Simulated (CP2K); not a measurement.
# wB97X/def2-TZVPP run of BNH4 (SMILES BN)

Aim: the energy change on altering one bond length of BNH4 at wB97X/def2-TZVPP, from 2 runs. 

The calculation is run with CP2K 2026.2.

## 1. The structure to begin with

The species is BNH4 (6 atoms), meant as a singlet with charge 0. As SMILES, `BN`. The shape is that of a PBE0-D4/def2-TZVP optimisation.

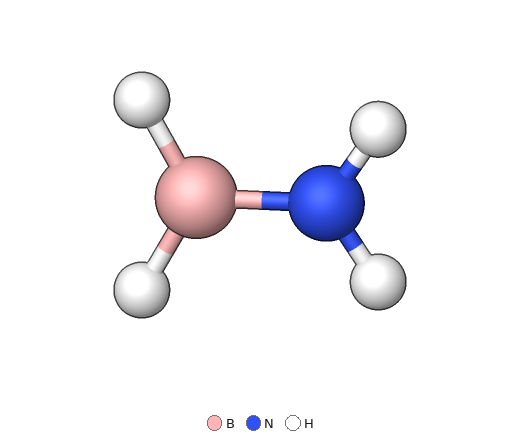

The structure, seen from a chosen angle (boron pink, nitrogen blue, hydrogen white).

## 2. A single-point energy at wB97X/def2-TZVPP

Contents of job.inp:

```
&FORCE_EVAL
 METHOD QUICKSTEP
 &DFT
  BASIS_SET_FILE_NAME ./def2_tzvpp.basis
  POTENTIAL_FILE_NAME POTENTIAL
  &QS
   METHOD GAPW
   EPS_DEFAULT 1.0E-10
  &END QS
  # plane-wave cutoff in Ry
  &MGRID
   CUTOFF 280
   REL_CUTOFF 50
   NGRIDS 4
  &END MGRID
  &POISSON
   PERIODIC NONE
   POISSON_SOLVER MULTIPOLE
  &END POISSON
  &SCF
   SCF_GUESS ATOMIC
   EPS_SCF 1.0E-07
   MAX_SCF 100
   ADDED_MOS 3
   &DIAGONALIZATION
    ALGORITHM STANDARD
   &END DIAGONALIZATION
   &MIXING
    METHOD DIRECT_P_MIXING
    ALPHA 0.4
   &END MIXING
  &END SCF
  &XC
   &XC_FUNCTIONAL
    &HYB_GGA_XC_WB97X
    &END HYB_GGA_XC_WB97X
   &END XC_FUNCTIONAL
   # exact exchange
   &HF
    FRACTION 1.0
    &SCREENING
     EPS_SCHWARZ 1.0E-10
    &END SCREENING
    &INTERACTION_POTENTIAL
     POTENTIAL_TYPE MIX_CL
     SCALE_COULOMB 0.157706
     SCALE_LONGRANGE 0.842294
     OMEGA 0.3
    &END INTERACTION_POTENTIAL
    &MEMORY
     MAX_MEMORY 1050
    &END MEMORY
   &END HF
  &END XC
  # extra output
  &PRINT
   &MOMENTS
    PERIODIC F
    REFERENCE COM
    MAX_MOMENT 1
   &END MOMENTS
   &MO ON
    ENERGIES T
    OCCUPATION_NUMBERS T
    NDIGITS 6
    &EACH
     QS_SCF 0
    &END EACH
    ADD_LAST NUMERIC
   &END MO
   &LOWDIN ON
   &END LOWDIN
   &HIRSHFELD OFF
   &END HIRSHFELD
  &END PRINT
 &END DFT
 # atoms, cell and kinds
 &SUBSYS
  &CELL
   ABC 8.3 9.7 8.9
   PERIODIC NONE
  &END CELL
  &COORD
   B      4.061800     4.197550     4.465250
   N      4.336100     5.554550     4.501650
   H      4.415800     3.509150     5.378350
   H      3.478000     3.748450     3.521650
   H      4.068400     6.190850     3.770050
   H      4.822000     5.998550     5.262150
  &END COORD
  &KIND B
   BASIS_SET def2-TZVPP
   POTENTIAL ALL
   LEBEDEV_GRID 194
   RADIAL_GRID 100
  &END KIND
  &KIND N
   BASIS_SET def2-TZVPP
   POTENTIAL ALL
   LEBEDEV_GRID 194
   RADIAL_GRID 100
  &END KIND
  &KIND H
   BASIS_SET def2-TZVPP
   POTENTIAL ALL
   LEBEDEV_GRID 194
   RADIAL_GRID 100
  &END KIND
 &END SUBSYS
&END FORCE_EVAL

&GLOBAL
 PROJECT_NAME job
 RUN_TYPE ENERGY
 PRINT_LEVEL MEDIUM
&END GLOBAL
```

Launch:

```
OMP_NUM_THREADS=1 cp2k.psmp job.inp > job.out
```

Log:

```text
CP2K| version string:                                       CP2K version 2026.2
[...]
 GLOBAL| Method name                                                        CP2K
[...]
 GLOBAL| Run type                                                         ENERGY
[...]
 DFT| Spin restricted Kohn-Sham (RKS) calculation                            RKS
 DFT| Multiplicity                                                             1
[...]
 DFT| Charge                                                                   0
[...]
 FUNCTIONAL| HYB_GGA_XC_WB97X:
[...]
 QS| Method:                                                                GAPW
[...]
 QS| Density cutoff [a.u.]:                                                140.0
[...]
 QS| Relative density cutoff [a.u.]:                                        25.0
[...]
                             - Atoms:                                          6
[...]
                             - Spherical basis functions:                    118
[...]
 Number of electrons:                                                         16
[...]
     1 P_Mix/Diag. 0.40E+00    6.6     0.39960597       -82.3164547957 -8.23E+01
[...]
    15 DIIS/Diag.  0.60E-07    1.3     0.00000005       -82.0493457657 -1.56E-13
  *** SCF run converged in    15 steps ***
[...]
  Overlap energy of the core charge distribution:               0.00001713989944
  Self energy of the core charge distribution:                -69.69381038746909
  Core Hamiltonian energy:                                    -11.68108750770871
  Hartree energy:                                              26.26409825398940
  Exchange-correlation energy:                                 -3.19686345218055
  Hartree-Fock Exchange energy:                                -3.97674617860614
[...]
                     Mulliken Population Analysis
 #  Atom  Element  Kind  Atomic population                           Net charge
       1     B        1          5.092388                             -0.092388
       2     N        2          7.268417                             -0.268417
       3     H        3          0.977846                              0.022154
       4     H        3          0.976664                              0.023336
       5     H        3          0.842330                              0.157670
       6     H        3          0.842355                              0.157645
 # Total charge                             16.000000                 -0.000000
[...]
  Dipole moment [Debye]
    X=  0.3819823E+00 Y=  0.1886375E+01 Z=  0.4948644E-01  Total=      1.9252974
 ENERGY| Total FORCE_EVAL ( QS ) energy [hartree]            -82.049345765729484
[...]
```

Run time: 26 s. Hardware: 1 thread of Arm Neoverse V1, shared host; peak memory 0.57 GiB.

## 3. The distorted shape

Contents of molecule.xyz:

```xyz
6

B     -0.169352    -0.883187    -0.031061
N      0.146100     0.677400     0.010800
H      0.184648    -1.571587     0.882039
H     -0.753152    -1.332287    -0.974661
H     -0.121600     1.313700    -0.720800
H      0.632000     1.121400     0.771300
```

Contents of qs.inp:

```
&GLOBAL
 PROJECT qs
 RUN_TYPE ENERGY
 PRINT_LEVEL MEDIUM
&END GLOBAL

&FORCE_EVAL
 METHOD QS
 &DFT
  BASIS_SET_FILE_NAME ./def2_tzvpp.basis
  POTENTIAL_FILE_NAME POTENTIAL
  &QS
   METHOD GAPW
   EPS_DEFAULT 1.0E-10
  &END QS
  &MGRID
   CUTOFF 280
   REL_CUTOFF 50
   NGRIDS 4
  &END MGRID
  &POISSON
   PERIODIC NONE
   POISSON_SOLVER MULTIPOLE
  &END POISSON
  &SCF
   SCF_GUESS ATOMIC
   EPS_SCF 1.0E-07
   MAX_SCF 80
   ADDED_MOS 5
   &DIAGONALIZATION
    ALGORITHM STANDARD
   &END DIAGONALIZATION
   &MIXING
    METHOD DIRECT_P_MIXING
    ALPHA 0.4
   &END MIXING
  &END SCF
  &XC
   &XC_FUNCTIONAL
    &HYB_GGA_XC_WB97X
    &END HYB_GGA_XC_WB97X
   &END XC_FUNCTIONAL
   &HF
    FRACTION 1.0
    &SCREENING
     EPS_SCHWARZ 1.0E-10
    &END SCREENING
    &INTERACTION_POTENTIAL
     POTENTIAL_TYPE MIX_CL
     SCALE_COULOMB 0.157706
     SCALE_LONGRANGE 0.842294
     OMEGA 0.3
    &END INTERACTION_POTENTIAL
    &MEMORY
     MAX_MEMORY 1050
    &END MEMORY
   &END HF
  &END XC
  &PRINT
   &MOMENTS
    PERIODIC F
    REFERENCE COM
    MAX_MOMENT 1
   &END MOMENTS
   &MO ON
    ENERGIES T
    OCCUPATION_NUMBERS T
    NDIGITS 6
    &EACH
     QS_SCF 0
    &END EACH
    ADD_LAST NUMERIC
   &END MO
   &LOWDIN ON
   &END LOWDIN
   &HIRSHFELD OFF
   &END HIRSHFELD
   &MO_MOLDEN ON
    NDIGITS 8
   &END MO_MOLDEN
  &END PRINT
 &END DFT
 &SUBSYS
  &CELL
   ABC 8.4 9.9 8.9
   PERIODIC NONE
  &END CELL
  &TOPOLOGY
   COORD_FILE_NAME molecule.xyz
   COORD_FILE_FORMAT XYZ
   &CENTER_COORDINATES
   &END CENTER_COORDINATES
  &END TOPOLOGY
  &KIND B
   BASIS_SET def2-TZVPP
   POTENTIAL ALL
   LEBEDEV_GRID 194
   RADIAL_GRID 100
  &END KIND
  &KIND N
   BASIS_SET def2-TZVPP
   POTENTIAL ALL
   LEBEDEV_GRID 194
   RADIAL_GRID 100
  &END KIND
  &KIND H
   BASIS_SET def2-TZVPP
   POTENTIAL ALL
   LEBEDEV_GRID 194
   RADIAL_GRID 100
  &END KIND
 &END SUBSYS
&END FORCE_EVAL
```

Launch:

```
OMP_NUM_THREADS=1 cp2k.psmp -i qs.inp > qs.out 2>&1
```

Log:

```text
CP2K| version string:                                       CP2K version 2026.2
[...]
 GLOBAL| Method name                                                        CP2K
[...]
 GLOBAL| Run type                                                         ENERGY
[...]
 DFT| Spin restricted Kohn-Sham (RKS) calculation                            RKS
 DFT| Multiplicity                                                             1
[...]
 DFT| Charge                                                                   0
[...]
 FUNCTIONAL| HYB_GGA_XC_WB97X:
[...]
 QS| Method:                                                                GAPW
[...]
 QS| Density cutoff [a.u.]:                                                140.0
[...]
 QS| Relative density cutoff [a.u.]:                                        25.0
[...]
                             - Atoms:                                          6
[...]
                             - Spherical basis functions:                    118
[...]
 Number of electrons:                                                         16
[...]
     1 P_Mix/Diag. 0.40E+00    6.8     0.38215188       -82.0703214818 -8.21E+01
[...]
    16 DIIS/Diag.  0.98E-07    1.3     0.00000002       -82.0256559596 -7.11E-14
  *** SCF run converged in    16 steps ***
[...]
  Overlap energy of the core charge distribution:               0.00001027952349
  Self energy of the core charge distribution:                -69.69381038746909
  Core Hamiltonian energy:                                    -11.93416258773173
  Hartree energy:                                              26.52007397169501
  Exchange-correlation energy:                                 -3.13445969153464
  Hartree-Fock Exchange energy:                                -3.95752909790756
[...]
                     Mulliken Population Analysis
 #  Atom  Element  Kind  Atomic population                           Net charge
       1     B        1          4.992869                              0.007131
       2     N        2          7.412150                             -0.412150
       3     H        3          0.949054                              0.050946
       4     H        3          0.948087                              0.051913
       5     H        3          0.848894                              0.151106
       6     H        3          0.848946                              0.151054
 # Total charge                             16.000000                 -0.000000
[...]
  Dipole moment [Debye]
    X=  0.2282641E+00 Y=  0.1135814E+01 Z=  0.2971009E-01  Total=      1.1589046
 ENERGY| Total FORCE_EVAL ( QS ) energy [hartree]            -82.025655959582764
[...]
```

It took 27 s on 1 thread of Arm Neoverse V1, shared host; peak memory 0.57 GiB.

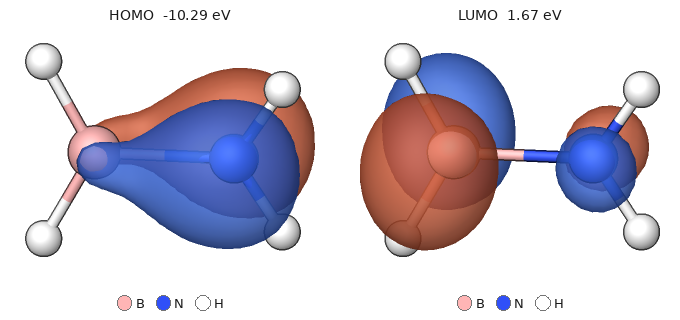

Frontier orbitals of this run, surfaces at ±0.2 Å^-3/2.

## 4. What came out

At wB97X/def2-TZVPP:

| quantity | value |
| --- | --- |
| first shape: total energy | -82.04935 Eh |
| first shape: dipole moment | 1.93 D |
| first shape: HOMO energy | -11.18 eV |
| first shape: LUMO energy | 2.40 eV |
| first shape: HOMO–LUMO gap | 13.57 eV |
| distorted shape: total energy | -82.02566 Eh |
| distorted shape: dipole moment | 1.16 D |
| distorted shape: HOMO energy | -10.29 eV |
| distorted shape: LUMO energy | 1.67 eV |
| distorted shape: HOMO–LUMO gap | 11.95 eV |
| energy change with the B1–N2 bond stretched from 1.385 to 1.593 Å | 0.645 eV |

What this shows: With the B1–N2 bond stretched from 1.385 to 1.593 Å the energy rises by 0.64 eV (14.9 kcal/mol). The first shape isn't relaxed at this level, so the change isn't measured from a minimum.
